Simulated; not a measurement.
# VSi₂P₄ monolayer: how its atoms lie

VSi₂P₄ monolayer; a = 3.431 Å in the plane. This is the relaxed structure, by PBE with D3(BJ) dispersion.

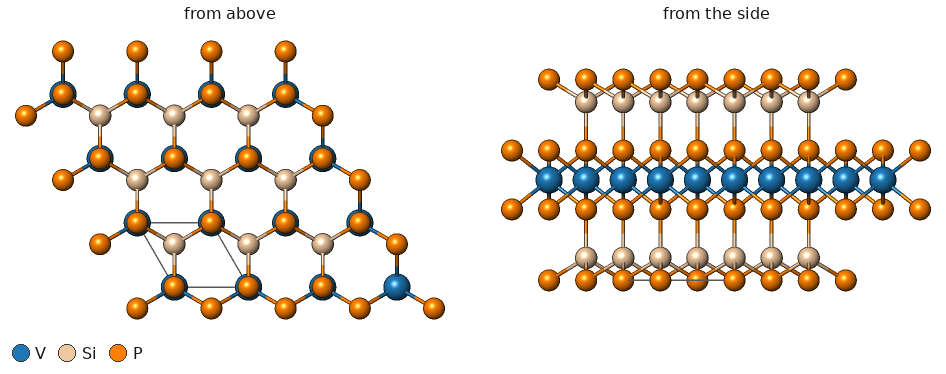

From bottom to top the planes hold P, Si, P, V, P, Si, P, and the layer measures 9.28 Å from the lowest to the highest nuclei. Around each V lie six P, at the corners of a trigonal prism, 2.40 Å away. Around each Si lie four P, at the corners of a distorted tetrahedron, 2.24 Å away. Seen from above, the lower neighbours of V hide right under the upper ones, as in any trigonal prism that stands upright.

The run (cell relaxation, PBE-D3(BJ), spin-polarised, VSi2P4, 7 atoms, k-mesh 12×12×1, cutoff 420 eV) took 3.5 min on 2 threads of Intel Xeon Platinum 8488C (Sapphire Rapids), shared host.
